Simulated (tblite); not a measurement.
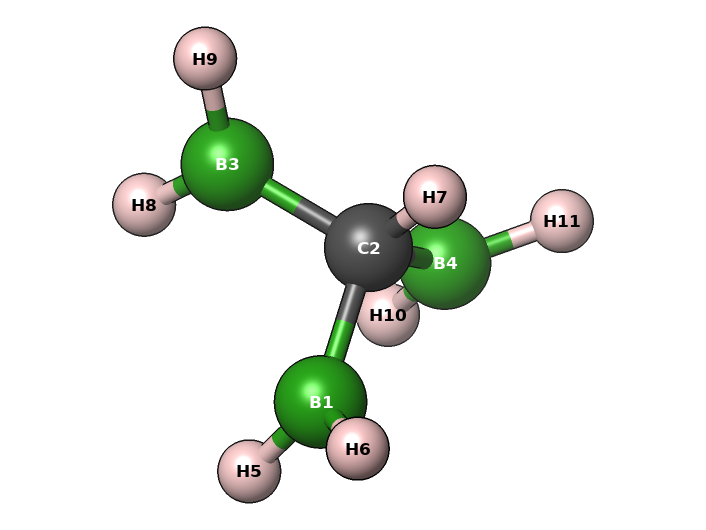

The geometry was computed by an optimisation with GFN2-xTB. A GFN2-xTB frequency run at this geometry shows a minimum.

### What is the geometry at B1?

B1 has 3 neighbours (C2 at 1.56, H5 at 1.17, H6 at 1.17 Å); the arrangement is trigonal planar.

### Describe the coordination of atom 2.

C2 has 4 neighbours (B1 at 1.56, B3 at 1.56, B4 at 1.56, H7 at 1.09 Å); the arrangement is tetrahedral.

The GFN2-xTB harmonic vibrations run behind this (11 atoms in its input) took 0.11 s of wall time on one thread of Arm Neoverse V2, with a peak memory of 0.18 GiB. The host was shared with other jobs, which can slow a run.
